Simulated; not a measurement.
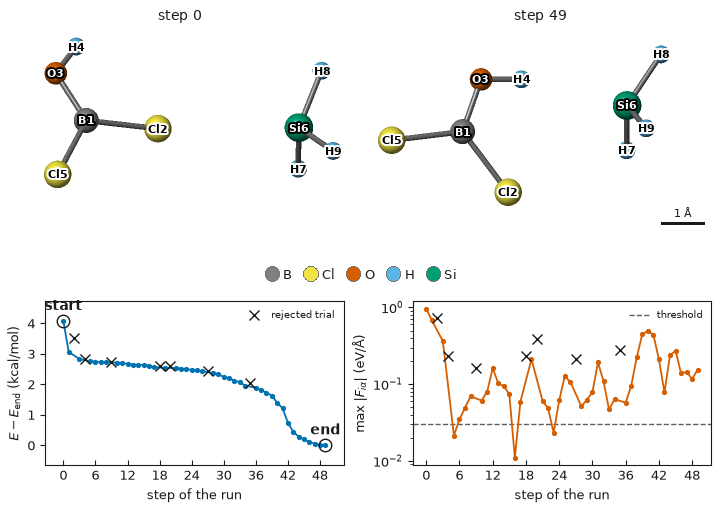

First and last geometry of a relaxation of BSiH4OCl2 (multiplicity 2), with the history of the run. A ball-and-stick model, seen at a tilt.

The run was meant to prepare an end point of a later path (reaction) calculation, from a guessed geometry; whether the relaxed structure still is that end point isn't judged here.

Level of theory: UKS PBE/def2-SVP.

Input file:
```yaml
crystal:
  periodic: [false, false, false]
  atoms:
    - { symbol: B, position_ang: [-0.110929, -0.140559, -0.298306] }
    - { symbol: Cl, position_ang: [-0.1155, -0.438244, 1.51215] }
    - { symbol: O, position_ang: [1.0081, -0.339477, -1.021938] }
    - { symbol: H, position_ang: [1.749826, -0.648564, -0.471636] }
    - { symbol: Cl, position_ang: [-1.573196, 0.418603, -1.083652] }
    - { symbol: Si, position_ang: [0.056066, 0.08541, 4.801738] }
    - { symbol: H, position_ang: [-0.666636, -1.198364, 5.113303] }
    - { symbol: H, position_ang: [1.469916, 0.042407, 5.319196] }
    - { symbol: H, position_ang: [-0.686448, 1.266888, 5.366445] }
magnetization:
  spin_polarized: true
  initial_magnetization: 1
basis:
  gaussian: { orbitals: def2-SVP }
hamiltonian:
  xc: pbe
relax:
  f_tol: 0.03
  max_steps: 50
output:
  orbitals: {}
```

Run as
```bash
dft run input.yaml --threads 4 --pin off --max-ram 5120MiB --backend cpu --events-out ev --progress --plain --runs-dir out
```

### What do the curves and the structures tell?

The relaxation stopped without meeting its thresholds, so the last structure isn't shown to be converged. It used up its limit of 50 steps. The largest move after the best rigid fit is that of H4, 2.16 Å. Largest moves by element: H 2.16 Å, Cl 1.62 Å, O 1.55 Å, Si 0.92 Å, B 0.47 Å. Among the contacts that change: B1–Cl2 1.835 → 1.790 Å, O3–H4 0.974 → 0.992 Å, B1–Cl5 1.751 → 1.767 Å. After 42 accepted moves (49 points after the start) the energy has fallen by 4.08 kcal/mol. The largest force component goes from 0.96 to 0.15 eV/Å. The line search rejected the trial steps at points 2, 4, 9, 18, 20, 27, 35 of the run, counted from 0. The forces were under the threshold at step 5 (counted from 0), but the run went on from there.

Limits of the set-up: the start holds two separate molecules, 3.3 Å apart at their closest, whose relative position is a soft coordinate and is computed without a dispersion correction.

The PBE/def2-SVP relaxation behind this (9 atoms in its input) lasted 67 s of wall time on 4 threads of Arm Neoverse V2, with a peak memory of 0.18 GiB. The host was shared, and the program was a development build.
